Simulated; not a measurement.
# Ligand exchange: NaBr + C3H6S → NaSH + C3H5Br

Species: NaBr, singlet; C3H6S (allyl mercaptan) `C=CCS`, singlet; NaSH `[Na][SH]`, singlet; C3H5Br (allyl bromide) `C=CCBr`, singlet. The partners trade Br for SH: Na–Br and C–SH bonds give way to Na–SH and C–Br.

Shapes, held fixed at every level: PBE0-D4/def2-TZVP. Flexible molecules stand in one conformer, not always the lowest. Programs: an electronic-structure code. The zero-point and thermal change to 298 K, harmonic and unscaled (PBE0-D4/def2-TZVP), is -3.8 kJ/mol.

```csv
level,kind,ΔH(298 K) (kJ/mol),less CCSD(T)/def2-TZVPP,core time (sum over the molecules)
HF/def2-TZVPP,Hartree–Fock,+112.5,+20.0,–
r2SCAN-D4/def2-TZVPP,meta-GGA,+96.1,+3.6,20 s
B3LYP-D4/def2-TZVPP,global hybrid,+92.1,-0.4,19 s
wB97X-V/def2-TZVPP,range-separated hybrid,+100.3,+7.8,31 s
CCSD(T)/def2-SVP,coupled cluster or CI,+111.0,+18.5,18 s
CCSD/def2-TZVPP,coupled cluster or CI,+95.3,+2.8,–
CCSD(T)/def2-TZVPP,coupled cluster or CI,+92.5,0.0,4.3 min
```

The highest level, CCSD(T)/def2-TZVPP, gives ΔH(298 K) = +92.5 kJ/mol; the levels span +92.1 to +112.5. The column of differences is taken from that level and isn't an error. No measured value is set beside it here. Relativity is left out for Br unless named. Correlated rows may include outer-core shells of Br, Na, which these sets cover unevenly. Core time is wall time times threads, on shared x86 and Arm servers, and rough.

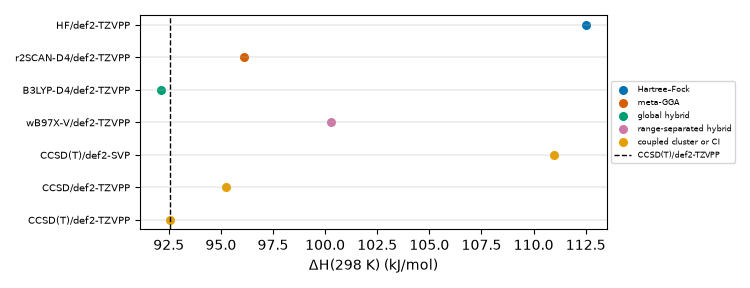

The values of the table, level by level.

Run times: 24 timed runs behind this (inputs of 2 to 10 atoms) took 0.3 to 87 s of wall time each (median 2.3 s), on 2 to 4 threads of AMD EPYC 7R13 or Intel Xeon Platinum 8488C (where recorded). For example: CCSD(T)/def2-SVP single point (4 runs), 0.3 to 2.9 s each; PBE0-D4/def2-TZVP vibrational analysis (4 runs), 5.5 to 87 s each. This isn't a like-for-like benchmark. Some hosts were shared, and the program was a development build.
